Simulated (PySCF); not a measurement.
Input

```
{"job": {"kind": "nmr", "xc": "PBE0", "basis": "pcSseg-1"}, "charge": 0, "multiplicity": 1}
C      2.246070    -0.566483    -0.656809
C      2.176761    -0.433884     0.857842
C      1.084447     0.538545     1.314339
N     -0.257449     0.069166     1.069179
Si    -1.104279     0.330392    -0.394271
C     -2.993024    -0.036668    -0.343019
C     -2.610663    -1.026001    -1.389803
N     -1.349219    -1.001728    -1.581322
H      2.468243     0.396743    -1.110319
H      1.300515    -0.922828    -1.057156
H      3.027199    -1.268562    -0.938923
H      1.983815    -1.412921     1.303199
H      3.135403    -0.075946     1.239905
H      1.200442     1.489713     0.793712
H      1.194715     0.721108     2.389895
H     -0.443102    -0.787480     1.570928
H     -0.693464     1.588990    -0.991993
H     -3.693565     0.718470    -0.690757
H     -3.407518    -0.503613     0.547191
H     -3.270477    -1.690355    -1.934854
```

Run with:

```sh
OMP_NUM_THREADS=1 python probes_run.py task.json out
```

Geometry: GFN2-xTB.

These are results of PySCF, PBE0/pcSseg-1, SCF density, gas phase, non-relativistic, not measurements.

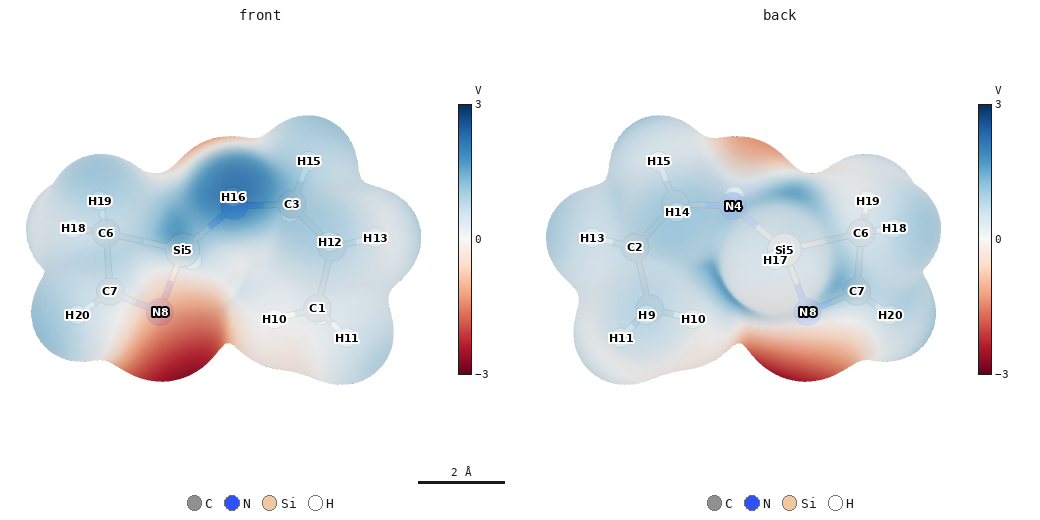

C5H12N2Si. The molecular electrostatic potential painted on the density surface at 0.004 e/bohr³, seen from the front and from behind; the colour scale runs from red (negative) to blue (positive).

**Where is the surface potential most negative and most positive?**

The most negative region (about −2.6 V) lies over N8, the most positive (about +2.2 V) over H16. N8 is a likely acceptor of a hydrogen bond.

**What dipole moment does the calculation give?**

Its dipole moment is 2.02 D.

The PBE0/pcSseg-1 NMR shielding run behind this (20 atoms in its input) took 50 s (wall time) on one thread of Arm Neoverse V1, with a peak memory of 0.87 GiB. The host was shared, so the time is rough.
